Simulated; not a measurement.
**PtS₂: 7 runs along one coordinate**

System: PtS₂ (slab, 3 atoms in the cell).
Method: DFT PBE+D3(BJ), scalar-relativistic, plane waves, PAW, PAW set soft_1, no spin polarisation.

The 7 runs differ only in the geometry, by a strain of the cell at fixed fractional positions. Against run 4, the strain is εxx = η and εyy = η.

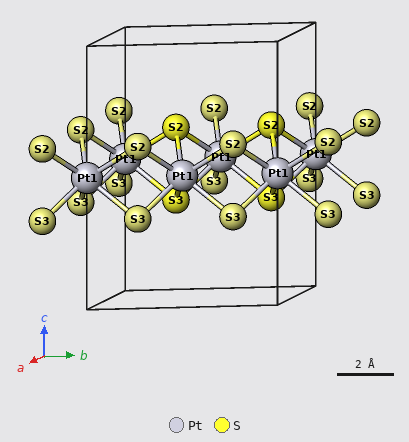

Figure 1. The structure of run 4 (ball-and-stick view of the 1 × 2 repeat of the cell, with the vacuum cut short, seen slightly off an axis; neighbours outside the cell are drawn fainter; atoms are numbered from 1 in the order of the input). An atom can appear more than once, as a periodic image.

### Input of run 4
```yaml
crystal:
  lattice:
    - [3.428, 0.0, 0.0]
    - [-1.714, 2.9687350842, 0.0]
    - [0.0, 0.0, 32.0]
  atoms:
    - { symbol: Pt, position: [0.0, 0.0, 0.5] }
    - { symbol: S, position: [0.3333333333, 0.6666666667, 0.54140625] }
    - { symbol: S, position: [0.3333333333, 0.6666666667, 0.45859375] }
  periodic: [true, true, false]
basis:
  ecutwfc: 420
kpoints:
  mp_grid: { grid: [15, 15, 1] }
hamiltonian:
  xc: pbe
  pseudopotentials: { kind: paw, paw: { folder: soft_1 } }
  dispersion: d3bj
scf:
  occupations: { method: gaussian, width: 0.1 }
output:
  forces: true
  stress: true
  eigenvalues: true
```

Command:
```bash
dft run input.yaml --threads 1 --pin off --max-ram 3072MiB --backend cpu --events-out ev --progress --plain --runs-dir out
```

Lattice vectors (Å) and fractional positions of run 4:
```
   3.428000    0.000000    0.000000
  -1.714000    2.968735    0.000000
   0.000000    0.000000   32.000000
Pt  0.000000  0.000000  0.500000
S   0.333333  0.666667  0.541406
S   0.333333  0.666667  0.458594
```

Run 3 differs from it as follows:
```diff
-    - [3.428, 0.0, 0.0]
-    - [-1.714, 2.9687350842, 0.0]
+    - [3.371, 0.0, 0.0]
+    - [-1.6855, 2.9193716362, 0.0]
```

### Results, with one run withheld

| run | strain parameter η (%) | free energy per atom, from the lowest run given (meV) |
| --- | --- | --- |
| 1 | −4.9883 | 217.94 |
| 2 | −3.3256 | 124.41 |
| 3 | −1.6628 | ? |
| 4 | 0.0000 | 18.85 |
| 5 | 1.6919 | 0.00 |
| 6 | 3.3547 | 0.44 |
| 7 | 5.0175 | 17.10 |

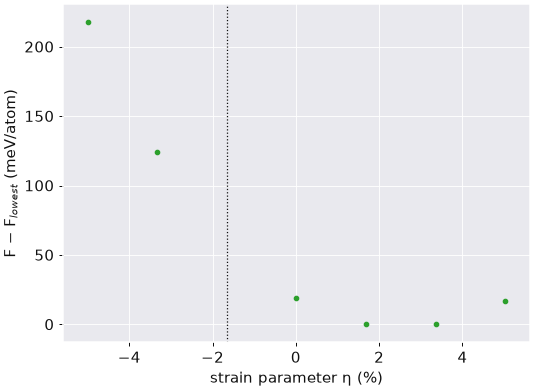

Figure 2. Free energy per atom of the runs given; the dotted line marks run 3.

Estimate the energy of run 3 from the others.

A cubic polynomial in the coordinate, fitted to the 6 runs given, misses them by at most 0.16 meV per atom. With x = η − 0.2917, it reads F = 13.942 − 15.167 x + 3.8648 x² − 0.1094 x³ (meV per atom). At run 3 it gives 59.17 meV per atom, and the run itself gives 59.22. The fit has its minimum at η = 2.4521 %.

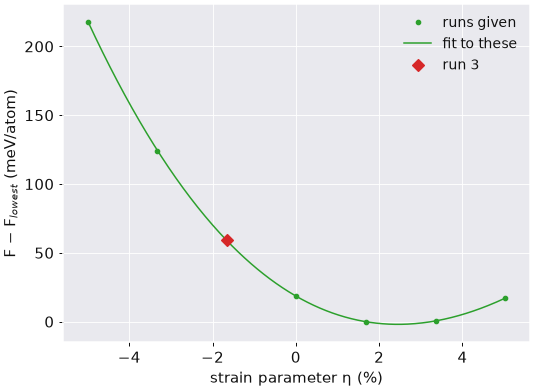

Figure 3. The fit and the withheld run.

### Output, shortened to warnings, some set-up lines, iterations and results (run 3)
```
Basis set: ecut = 420 eV, 6215 PW (Γ), exchange–correlation on 48×48×432 points (8 copies of the dense FFT grid, shifted against one another)
Symmetry: 12 space group operations
k-points: 27 of 225 (time reversal used)
Initial density: superposition of atomic densities (neutral atoms: chi_scale 0, normalization atom)
[...]
SCF iter   1: F=—  HF=-14329.780671 eV  |F-HF|=—  |Δ(HF+E_count)|=         —  Δρ=3.73e-2  dr2=5.68e0  ethr=3.10e-3  ⟨swp⟩=17.5  Hψ=5485  notcnv=0
SCF iter   2: F=—  HF=-14328.920103 eV  |F-HF|=—  |Δ(HF+E_count)|=   8.61e-1  Δρ=1.12e-2  dr2=6.69e-1  ethr=3.10e-3  ⟨swp⟩=4.2  Hψ=1534  notcnv=0
SCF iter   3: F=—  HF=-14328.824116 eV  |F-HF|=—  |Δ(HF+E_count)|=   9.60e-2  Δρ=6.90e-3  dr2=1.98e-1  ethr=2.23e-3  ⟨swp⟩=4.9  Hψ=1692  notcnv=0
SCF iter   4: F=—  HF=-14328.768016 eV  |F-HF|=—  |Δ(HF+E_count)|=   5.61e-2  Δρ=1.37e-3  dr2=1.50e-2  ethr=6.60e-4  ⟨swp⟩=4.2  Hψ=1402  notcnv=0
SCF iter   5: F=—  HF=-14328.766007 eV  |F-HF|=—  |Δ(HF+E_count)|=   2.01e-3  Δρ=2.88e-4  dr2=9.57e-5  ethr=4.99e-5  ⟨swp⟩=3.4  Hψ=1254  notcnv=0
SCF iter   6: F=—  HF=-14328.766175 eV  |F-HF|=—  |Δ(HF+E_count)|=   1.68e-4  Δρ=4.07e-5  dr2=5.26e-6  ethr=3.19e-7  ⟨swp⟩=4.0  Hψ=1373  notcnv=0
SCF iter   7: F=—  HF=-14328.766182 eV  |F-HF|=—  |Δ(HF+E_count)|=   6.26e-6  Δρ=7.87e-6  dr2=2.17e-7  ethr=1.75e-8  ⟨swp⟩=3.4  Hψ=1168  notcnv=0
SCF iter   8: F=-14328.766182 eV  HF=-14328.766182 eV  |F-HF|=8.81e-9  |Δ(HF+E_count)|=   5.96e-7  Δρ=2.25e-6  dr2=2.35e-8  ethr=3.33e-10  ⟨swp⟩=16.6  Hψ=4003  notcnv=0
SCF 1 converged in 8 iterations: F = -14328.766182 eV  dr2 = 2.35e-8
SCF converged after 8 iterations
Free energy (F): -14328.766182 eV
Harris-Foulkes:  -14328.766182 eV  (|F-HF|=8.81e-9)
Internal energy: -14328.754876 eV  (E = F + TS)
E sigma→0 (E₀):  -14328.760529 eV
Entropy (-TS):   -0.011307 eV (-3.769 meV/atom)
Fermi energy:    -5.030458 eV
--- Per-component energies (eV) ---
  E_band       = -809.487876
  E_kinetic    = 811.239943
  E_local      = -59253.972420  (includes V_loc(G=0)·N_el)
  E_nonlocal   = 273.827781
  E_hartree    = 29067.162803
  E_xc         = -410.382700
  E_vxc        = -437.197983  (∫ρ·V_xc dr)
  E_paw        = -10701.445946  (= ΣΔE_a)
  E_vpaw       = -337.725351  (= ΣTr[D̂ρ^β])
  E_aug_tail   = 0.001121  (compensation charges beyond the density's cutoff)
  E_ewald      = 25885.714284
  E_disp       = -0.899741  (pairwise vdW)
  E_smearing   = -0.011307  (= −TS)
  E_closure    = -0.000000  (closes the sum)
  Σ components = -14328.766182   (vs F -14328.766182, Δ=0.00e0)
--- Forces (eV/Å), atoms counted from 1 ---
  atom   1  Pt    -0.00000000     0.00000000     0.00000000
  atom   2  S      0.00000000    -0.00000000     1.75333834
  atom   3  S      0.00000000    -0.00000000    -1.75333834
  max |Σ_I F_I| component: 4.63e-17 eV/Å
--- 2D stress c σ (N/m, compression-positive) ---
        7.542342      -0.000000       0.000000
       -0.000000       7.542342       0.000000
        0.000000       0.000000       0.000000
  P = ½ c Tr σ = 7.5423 N/m
```

Notes: Spin–orbit coupling is left out, which matters for Pt.

Cost: 7 timed runs behind this (PBE+D3(BJ) single point; inputs of 3 atoms) took 9.8 to 12 s of wall time each (median 11 s), on one thread of Intel Xeon 6975P-C (Granite Rapids). The hosts were shared, so the times are rough. The program was a development build.
